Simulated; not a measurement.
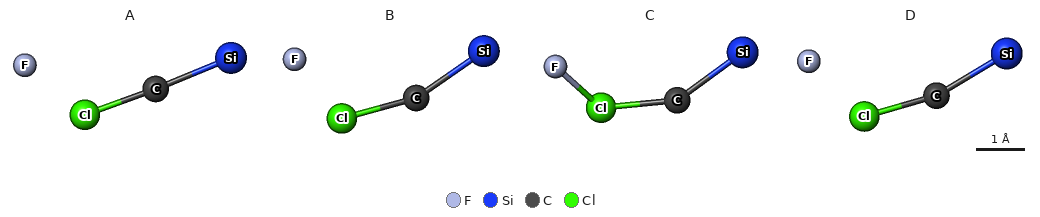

4 geometries from one relaxation of SiCClF, in shuffled order. A ball-and-stick model, seen at a tilt.



Theory: RKS PBE-D4/def2-SVP. (force threshold 0.03 eV/Å; at most 250 steps)

> Put them in the order of the run, from the start to the converged end.

C, B, D, A. They are steps 0, 2, 4, 7, at +17.8 kcal/mol, +2.22 kcal/mol, +0.55 kcal/mol relative to the last. After 7 geometry steps the energy has fallen by 17.8 kcal/mol. The largest force component goes from 3.9 to 0.0093 eV/Å. The C atom moves most after the best rigid fit: 0.28 Å. Largest moves by element: C 0.28 Å, F 0.23 Å, Si 0.21 Å, Cl 0.18 Å. Among the contacts that change: Cl–F 1.620 → 1.912 Å, C–Cl 1.625 → 1.592 Å. Bond angles that change, for instance: Si–C–Cl 147.3° → 177.1°. Cost: 6.5 s on 2 threads of Arm Neoverse V2, with other jobs on the host.
